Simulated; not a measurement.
# Geometry relaxation, with input and output: InH₄BrO₃

- system: InH₄BrO₃
- method: RKS PBE/def2-SVP

The input holds or restrains some coordinates. It belongs to a series of runs on one base structure; here: pulled along the bonds that form and break, towards end B. Figures and captions count atoms from 1; the log counts them from 0 in places.

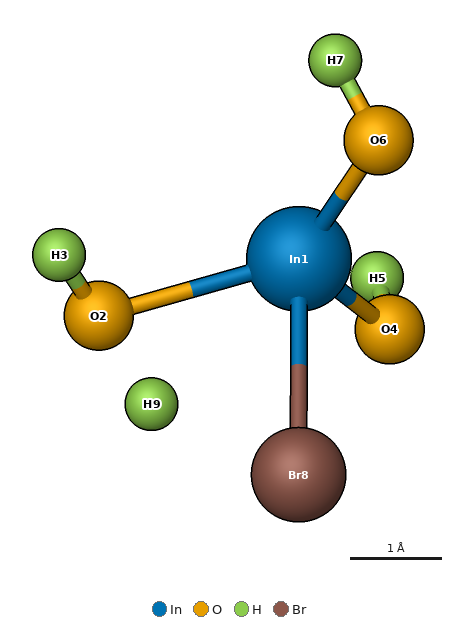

**Figure 1.** The starting structure (ball-and-stick view, seen at a tilt; atoms are numbered from 1 in the order of the input). Sticks mark near contacts. Bond lengths as drawn: Br–In 2.92 Å, H–O 1.01 Å and In–O 1.99 to 2.34 Å.

**Input file**
```yaml
crystal:
  periodic: [false, false, false]
  atoms:
    - { symbol: In, position_ang: [0.0, 0.0, 0.0] }
    - { symbol: O, position_ang: [0.0, 0.0, 2.34] }
    - { symbol: H, position_ang: [-0.9095, -0.2814, 2.6771] }
    - { symbol: O, position_ang: [1.7233, 0.0, -0.995] }
    - { symbol: H, position_ang: [2.0232, -0.9519, -1.1499] }
    - { symbol: O, position_ang: [-1.7233, 0.0, -0.995] }
    - { symbol: H, position_ang: [-2.233, -0.8467, -0.7865] }
    - { symbol: Br, position_ang: [0.1309, 2.7679, 0.9207] }
    - { symbol: H, position_ang: [0.0628, 1.3273, 2.1635] }
basis:
  gaussian: { orbitals: def2-SVP }
hamiltonian:
  xc: pbe
relax:
  f_tol: 0.15
  max_steps: 25
  restrain:
    - { distance: [0, 7], at: 2.62, k: 30.0 }
    - { distance: [8, 1], at: 1.01, k: 30.0 }
    - { distance: [0, 1], at: 3.19, k: 30.0 }
    - { distance: [8, 7], at: 2.75, k: 30.0 }
```

Launched with:
```bash
dft run input.yaml --threads 4 --pin off --max-ram 5120MiB --backend cpu --events-out ev --progress --plain --runs-dir out
```

**Log**
```
The last accepted step is kept in [file] (removed where the run ends without a failure and the disk answers)
Engine: dft, aarch64-unknown-linux-gnu
Functional definition: PBE
  parameter kappa = 0.804
  parameter beta = 0.06672455060314922
  exchange = pbe_x(kappa = kappa, mu = beta*pi^2/3)
  correlation = pbe_c(beta = beta)
1322 factors; their error is unknown
mean field evaluation 1: about -81379.3193 eV, gradient 9.7e1 eV
mean field evaluation 2: about -81209.2524 eV, gradient 2.5e2 eV
mean field evaluation 4: about -81393.4760 eV, gradient 4.4e1 eV
mean field evaluation 8: about -81397.2286 eV, gradient 1.1e0 eV
mean field evaluation 16: about -81397.1573 eV, gradient 1.6e-3 eV
mean field -81397.15725225 eV, -2991.2903560454 hartree, gradient 4.4e-5 eV, S^2 0.000000; 0 other end points of the search recorded, 0 dependent functions left out
the calculation of the forces begins
reference -81397.15730593 eV, -2991.2903580182 hartree; 42, 42 occupied and 78, 78 virtual orbitals, 1322 factors
relax step   1: F+E_penalty+E_count = -81397.15725225 eV  Δ(F+E_penalty+E_count) = +0.000e0 eV  max|allowed force component| = 1.641e0 eV/Å  E_restraint = 24.56543628 eV  max|allowed force component, restraints' pulls added| = 3.067e1 eV/Å  Δτ_max = 0.0000 Å  (30 SCF iters, accepted)
  distance In 0 - Br 7 = 2.9199 Å
  distance H 8 - O 1 = 1.3405 Å
  distance In 0 - O 1 = 2.3400 Å
  distance H 8 - Br 7 = 1.9038 Å
these checks for a lower state are left out or cut short: starts, cluster_reference, orbital_swaps, neighbouring_geometries, increment
1322 factors; their error is unknown
mean field -81397.38218370 eV, -2991.2986221236 hartree, gradient 1.4e-5 eV, S^2 0.000000; 0 other end points of the search recorded, 0 dependent functions left out
the calculation of the forces begins
reference -81397.38223695 eV, -2991.2986240805 hartree; 42, 42 occupied and 78, 78 virtual orbitals, 1322 factors
relax step   2: F+E_penalty+E_count = -81397.38218370 eV  Δ(F+E_penalty+E_count) = -2.249e-1 eV  max|allowed force component| = 2.794e0 eV/Å  E_restraint = 10.32967316 eV  max|allowed force component, restraints' pulls added| = 1.910e1 eV/Å  Δτ_max = 0.1949 Å  (36 SCF iters, accepted)
  distance In 0 - Br 7 = 2.8644 Å
  distance H 8 - O 1 = 1.1605 Å
  distance In 0 - O 1 = 2.6252 Å
  distance H 8 - Br 7 = 2.2140 Å
these checks for a lower state are left out or cut short: starts, cluster_reference, orbital_swaps, neighbouring_geometries, increment
1322 factors; their error is unknown
mean field evaluation 32: about -81397.7662 eV, gradient 9.1e-2 eV
mean field -81397.76626218 eV, -2991.3127367473 hartree, gradient 1.3e-5 eV, S^2 0.000000; 0 other end points of the search recorded, 0 dependent functions left out
the calculation of the forces begins
reference -81397.76631484 eV, -2991.3127386829 hartree; 42, 42 occupied and 78, 78 virtual orbitals, 1322 factors
relax step   3: F+E_penalty+E_count = -81397.76626218 eV  Δ(F+E_penalty+E_count) = -3.841e-1 eV  max|allowed force component| = 2.074e0 eV/Å  E_restraint = 2.65275303 eV  max|allowed force component, restraints' pulls added| = 8.431e0 eV/Å  Δτ_max = 0.1911 Å  (36 SCF iters, accepted)
  distance In 0 - Br 7 = 2.7505 Å
  distance H 8 - O 1 = 1.0029 Å
  distance In 0 - O 1 = 2.8793 Å
  distance H 8 - Br 7 = 2.4986 Å
these checks for a lower state are left out or cut short: starts, cluster_reference, orbital_swaps, neighbouring_geometries, increment
1322 factors; their error is unknown
mean field -81397.96558040 eV, -2991.3200615570 hartree, gradient 1.2e-5 eV, S^2 0.000000; 0 other end points of the search recorded, 0 dependent functions left out
the calculation of the forces begins
reference -81397.96563243 eV, -2991.3200634692 hartree; 42, 42 occupied and 78, 78 virtual orbitals, 1322 factors
relax step   4: F+E_penalty+E_count = -81397.96558040 eV  Δ(F+E_penalty+E_count) = -1.993e-1 eV  max|allowed force component| = 1.271e0 eV/Å  E_restraint = 0.13021937 eV  max|allowed force component, restraints' pulls added| = 2.876e0 eV/Å  Δτ_max = 0.1943 Å  (36 SCF iters, accepted)
  distance In 0 - Br 7 = 2.6138 Å
  distance H 8 - O 1 = 0.9633 Å
  distance In 0 - O 1 = 3.1190 Å
  distance H 8 - Br 7 = 2.7124 Å
these checks for a lower state are left out or cut short: starts, cluster_reference, orbital_swaps, neighbouring_geometries, increment
1322 factors; their error is unknown
mean field -81398.09326879 eV, -2991.3247540188 hartree, gradient 1.0e-5 eV, S^2 0.000000; 0 other end points of the search recorded, 0 dependent functions left out
the calculation of the forces begins
reference -81398.09332088 eV, -2991.3247559329 hartree; 42, 42 occupied and 78, 78 virtual orbitals, 1322 factors
relax step   5: F+E_penalty+E_count = -81398.09326879 eV  Δ(F+E_penalty+E_count) = -1.277e-1 eV  max|allowed force component| = 9.111e-1 eV/Å  E_restraint = 0.04211265 eV  max|allowed force component, restraints' pulls added| = 1.073e0 eV/Å  Δτ_max = 0.2000 Å  (35 SCF iters, accepted)
  distance In 0 - Br 7 = 2.6120 Å
  distance H 8 - O 1 = 0.9844 Å
  distance In 0 - O 1 = 3.1468 Å
  distance H 8 - Br 7 = 2.7352 Å
these checks for a lower state are left out or cut short: starts, cluster_reference, orbital_swaps, neighbouring_geometries, increment
1322 factors; their error is unknown
mean field -81398.11151352 eV, -2991.3254245003 hartree, gradient 9.8e-6 eV, S^2 0.000000; 0 other end points of the search recorded, 0 dependent functions left out
the calculation of the forces begins
reference -81398.11156533 eV, -2991.3254264041 hartree; 42, 42 occupied and 78, 78 virtual orbitals, 1322 factors
relax step   6: F+E_penalty+E_count = -81398.11151352 eV  Δ(F+E_penalty+E_count) = -1.824e-2 eV  max|allowed force component| = 1.172e0 eV/Å  E_restraint = 0.01104201 eV  max|allowed force component, restraints' pulls added| = 1.172e0 eV/Å  Δτ_max = 0.1933 Å  (37 SCF iters, accepted)
  distance In 0 - Br 7 = 2.5980 Å
  distance H 8 - O 1 = 1.0021 Å
  distance In 0 - O 1 = 3.1810 Å
  distance H 8 - Br 7 = 2.7605 Å
these checks for a lower state are left out or cut short: starts, cluster_reference, orbital_swaps, neighbouring_geometries, increment
1322 factors; their error is unknown
mean field evaluation 64: about -81398.1774 eV, gradient 8.7e-2 eV
mean field -81398.17737679 eV, -2991.3278449309 hartree, gradient 1.0e-5 eV, S^2 0.000000; 0 other end points of the search recorded, 0 dependent functions left out
the calculation of the forces begins
reference -81398.17742820 eV, -2991.3278468200 hartree; 42, 42 occupied and 78, 78 virtual orbitals, 1322 factors
relax step   7: F+E_penalty+E_count = -81398.17737679 eV  Δ(F+E_penalty+E_count) = -6.586e-2 eV  max|allowed force component| = 8.236e-1 eV/Å  E_restraint = 0.01553540 eV  max|allowed force component, restraints' pulls added| = 4.704e-1 eV/Å  Δτ_max = 0.1998 Å  (37 SCF iters, accepted)
  distance In 0 - Br 7 = 2.5974 Å
  distance H 8 - O 1 = 0.9929 Å
  distance In 0 - O 1 = 3.1748 Å
  distance H 8 - Br 7 = 2.7500 Å
these checks for a lower state are left out or cut short: starts, cluster_reference, orbital_swaps, neighbouring_geometries, increment
1322 factors; their error is unknown
mean field -81398.18399197 eV, -2991.3280880342 hartree, gradient 5.9e-6 eV, S^2 0.000000; 0 other end points of the search recorded, 0 dependent functions left out
the calculation of the forces begins
reference -81398.18404313 eV, -2991.3280899143 hartree; 42, 42 occupied and 78, 78 virtual orbitals, 1322 factors
relax step   8: F+E_penalty+E_count = -81398.18399197 eV  Δ(F+E_penalty+E_count) = -6.615e-3 eV  max|allowed force component| = 8.303e-1 eV/Å  E_restraint = 0.01664884 eV  max|allowed force component, restraints' pulls added| = 1.093e-1 eV/Å  Δτ_max = 0.0939 Å  (31 SCF iters, accepted)
  distance In 0 - Br 7 = 2.5964 Å
  distance H 8 - O 1 = 0.9934 Å
  distance In 0 - O 1 = 3.1733 Å
  distance H 8 - Br 7 = 2.7501 Å
1322 factors; their error is unknown
mean field evaluation 96: about -81398.1840 eV, gradient 6.8e-6 eV
```

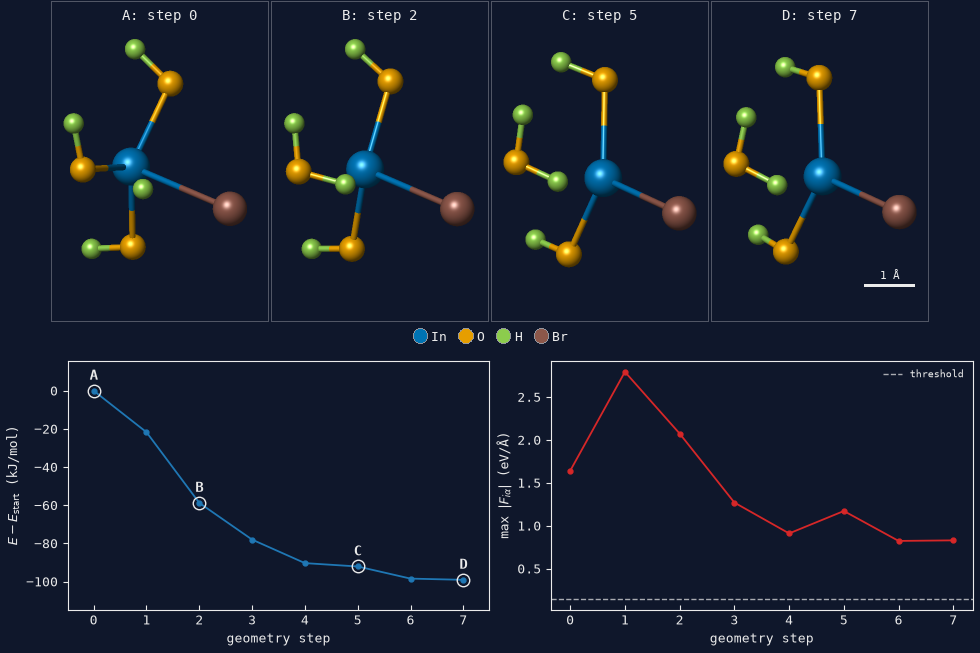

**Figure 2.** Frames of the restrained relaxation (ball-and-stick view, seen at an oblique angle) above the curves, on which the letters mark them (the first geometry is step 0 here and step 1 in the log).

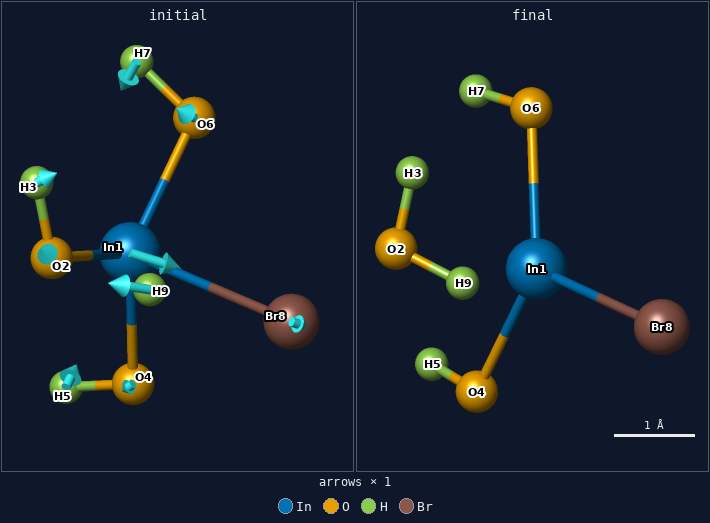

**Figure 3.** Before (left) and after (right) the restrained relaxation, at one scale (ball-and-stick view, seen at an oblique angle). The teal arrows give the displacements, at true length. After 7 geometry steps the energy has fallen by 99.1 kJ/mol. Largest force component: 1.6 eV/Å at the start, 0.83 eV/Å at the end. The atom that moves furthest after the best rigid fit is In1 (0.70 Å). Largest moves by element: In 0.70 Å, H 0.61 Å, O 0.38 Å, Br 0.26 Å. Distances before and after: In1–O2 2.340 → 3.173 Å, O2–H9 1.340 → 0.993 Å, In1–Br8 2.920 → 2.596 Å, In1–O6 1.990 → 2.027 Å. New bonds form: O2–H9 (1.34 → 0.99 Å). Bonds break: In1–O2 (2.34 → 3.17 Å). Among the angles that change: O4–In1–Br8 96.8° → 114.0°, O4–In1–O6 120.0° → 132.8°, O6–In1–Br8 101.3° → 112.8°. (Atoms are counted from 1 in the order of the input.)

```
mean field -81398.18399197 eV, -2991.3280880342 hartree, gradient 5.9e-6 eV, S^2 0.000000; 1 other end points of the search recorded, 0 dependent functions left out
the calculation of the forces begins
reference -81398.18404313 eV, -2991.3280899143 hartree; 42, 42 occupied and 78, 78 virtual orbitals, 1322 factors
Total energy: -81398.18404313 eV, -2991.3280899143 hartree
Atom 0 at     0.075042     0.545807    -0.422481 Å, force    -0.107824     0.530425     0.830263 eV/Å
Atom 1 at    -0.131861    -0.008551     2.695205 Å, force     0.117193     0.563586    -0.552580 eV/Å
Atom 2 at    -1.109642    -0.024856     2.695975 Å, force     0.009765     0.017058     0.001003 eV/Å
Atom 3 at     1.865819    -0.146425    -1.030881 Å, force     0.030489     0.005065    -0.026236 eV/Å
Atom 4 at     1.755023    -1.020982    -1.454650 Å, force    -0.010289    -0.011309     0.007191 eV/Å
Atom 5 at    -1.820301    -0.128409    -0.673210 Å, force     0.101585     0.109309     0.051090 eV/Å
Atom 6 at    -1.789115    -1.057090    -0.974799 Å, force    -0.000707    -0.072327    -0.029390 eV/Å
Atom 7 at     0.171645     2.890125     0.689294 Å, force    -0.037365    -0.652205    -0.314578 eV/Å
Atom 8 at     0.057789     0.965581     2.650447 Å, force    -0.102847    -0.489601     0.033237 eV/Å
Dipole moment:    -0.273185    -0.577355    -0.198976 e Å
```

**Trajectory as extended XYZ (Å, eV, eV/Å), 8 frames, from step=1 to step=8**
```
9
Properties=species:S:1:pos:R:3:forces:R:3 step=1 energy=-81397.15725
In    0.0000    0.0000    0.0000    0.2101   1.5238   1.1790
O     0.0000    0.0000    2.3400   -0.6888   1.4126  -0.7865
H    -0.9095   -0.2814    2.6771    1.0373   0.6914  -0.3970
O     1.7233    0.0000   -0.9950    0.9599  -1.6374  -0.2650
H     2.0232   -0.9519   -1.1499   -0.3174   1.2863   0.1582
O    -1.7233    0.0000   -0.9950   -1.3427  -1.5440   0.2179
H    -2.2330   -0.8467   -0.7865    0.5486   1.1747  -0.3486
Br    0.1309    2.7679    0.9207   -0.0589  -1.2662   0.4337
H     0.0628    1.3273    2.1635   -0.3480  -1.6412  -0.1917
9
Properties=species:S:1:pos:R:3:forces:R:3 step=2 energy=-81397.38218
In    0.0047    0.0924   -0.1247    0.1219   2.0695   1.7928
O     0.0105    0.0307    2.4997    0.0992   2.1742  -1.5533
H    -0.9156   -0.2782    2.6802    0.4228   0.8330  -0.0139
O     1.7406   -0.0062   -1.0043    1.4723  -1.1705  -0.4934
H     2.0221   -0.9481   -1.1492   -0.1056   0.6902   0.0424
O    -1.7412   -0.0059   -1.0027   -1.5741  -1.0931  -0.1077
H    -2.2312   -0.8431   -0.7871    0.2637   0.6383  -0.2207
Br    0.1326    2.8049    0.7868   -0.1055  -1.3477   0.0288
H     0.0518    1.1686    2.2761   -0.5948  -2.7939   0.5249
9
Properties=species:S:1:pos:R:3:forces:R:3 step=3 energy=-81397.76626
In    0.0082    0.2140   -0.2408    0.0363   2.0745   1.6249
O     0.0199    0.0500    2.6337   -0.0488  -0.2306  -0.9246
H    -0.9162   -0.2635    2.6841    0.4130   0.7346   0.0702
O     1.7696   -0.0156   -1.0137    1.4611  -0.4817  -0.4403
H     2.0236   -0.9483   -1.1500    0.0403  -0.0493  -0.0456
O    -1.7679   -0.0144   -1.0092   -1.3196  -0.4038  -0.3211
H    -2.2316   -0.8436   -0.7876   -0.0097  -0.0536  -0.0068
Br    0.1322    2.8110    0.6566   -0.1258  -1.1706  -0.1707
H     0.0364    1.0256    2.4019   -0.4468  -0.4196   0.2140
9
Properties=species:S:1:pos:R:3:forces:R:3 step=4 energy=-81397.96558
In    0.0117    0.3679   -0.3593    0.0741   1.0652   0.7489
O     0.0203    0.0172    2.7398   -0.1092  -1.2706  -0.5155
H    -0.9231   -0.2526    2.7024    0.2129   0.3667   0.1336
O     1.8352   -0.0294   -1.0270    0.5113   0.0436  -0.0554
H     2.0294   -0.9718   -1.1553   -0.0464  -0.3255  -0.0454
O    -1.8238   -0.0212   -1.0234   -0.4097   0.1256  -0.1491
H    -2.2341   -0.8660   -0.7808    0.0455  -0.3262   0.1220
Br    0.1271    2.8147    0.5525   -0.1037  -0.6882  -0.1043
H     0.0317    0.9564    2.5260   -0.1748   1.0093  -0.1348
9
Properties=species:S:1:pos:R:3:forces:R:3 step=5 energy=-81398.09327
In    0.0907    0.4528   -0.4434   -0.1773   0.8263   0.9111
O    -0.0749    0.0039    2.6668   -0.7264  -0.1207  -0.4290
H    -1.0449   -0.1810    2.7771    0.7327   0.2213  -0.0566
O     1.8882   -0.0657   -1.1261    0.4278  -0.2256  -0.0783
H     1.9599   -1.0204   -1.3323   -0.1154   0.0828   0.0094
O    -1.7926   -0.0398   -0.9299   -0.3559  -0.1618   0.0107
H    -2.0689   -0.9539   -0.7104    0.2360   0.0937  -0.0172
Br    0.1611    2.8321    0.6320   -0.0318  -0.6507  -0.2803
H    -0.0442    0.9874    2.6411    0.0103  -0.0655  -0.0698
9
Properties=species:S:1:pos:R:3:forces:R:3 step=6 energy=-81398.11151
In    0.1069    0.5507   -0.4708   -0.2495   0.4313   0.8268
O    -0.1469   -0.0409    2.6443   -0.8090   0.8696  -0.3559
H    -1.1378   -0.0892    2.7614    0.9336   0.0428  -0.1447
O     1.9038   -0.0890   -1.1026    0.1129  -0.7834  -0.2614
H     1.8538   -1.0306   -1.4240   -0.0442   0.7764   0.2530
O    -1.7945   -0.0637   -0.8179   -0.1511  -1.0683   0.1561
H    -1.9055   -1.0572   -0.7108    0.3075   1.1723  -0.1365
Br    0.1973    2.8843    0.6677   -0.0295  -0.6224  -0.3162
H    -0.0027    0.9506    2.6276   -0.0707  -0.8182  -0.0211
9
Properties=species:S:1:pos:R:3:forces:R:3 step=7 energy=-81398.17738
In    0.0888    0.5377   -0.4361    0.0616   0.5854   0.8236
O    -0.1597   -0.0216    2.6792    0.1525   0.5740  -0.5087
H    -1.1337   -0.0220    2.7525   -0.0428  -0.0196  -0.0291
O     1.8873   -0.1320   -1.0547   -0.0196  -0.0321  -0.0087
H     1.7789   -1.0064   -1.4815   -0.0006   0.0219   0.0124
O    -1.8038   -0.0993   -0.7144   -0.0899  -0.4704  -0.0697
H    -1.8071   -1.0728   -0.8839    0.0280   0.4449   0.0613
Br    0.1877    2.8808    0.6804   -0.0313  -0.6456  -0.3062
H     0.0360    0.9508    2.6334   -0.0578  -0.4585   0.0250
9
Properties=species:S:1:pos:R:3:forces:R:3 step=8 energy=-81398.18399
In    0.0750    0.5458   -0.4225   -0.1078   0.5304   0.8303
O    -0.1319   -0.0086    2.6952    0.1172   0.5636  -0.5526
H    -1.1096   -0.0249    2.6960    0.0098   0.0171   0.0010
O     1.8658   -0.1464   -1.0309    0.0305   0.0051  -0.0262
H     1.7550   -1.0210   -1.4546   -0.0103  -0.0113   0.0072
O    -1.8203   -0.1284   -0.6732    0.1016   0.1093   0.0511
H    -1.7891   -1.0571   -0.9748   -0.0007  -0.0723  -0.0294
Br    0.1716    2.8901    0.6893   -0.0374  -0.6522  -0.3146
H     0.0578    0.9656    2.6504   -0.1028  -0.4896   0.0332
```

**Key numbers**

- outcome: converged under the restraints of the input
- total energy: −81398.1840 eV
- mean-field energy: −81398.1840 eV
- largest force (length of the vector) at the end, held atoms and coordinates included: 0.991 eV/Å
- hardware: 4 threads of Arm Neoverse V1, 24 GiB of memory available, shared host
- wall time: 14 s (CPU time 52 s)
- peak memory: 0.18 GiB
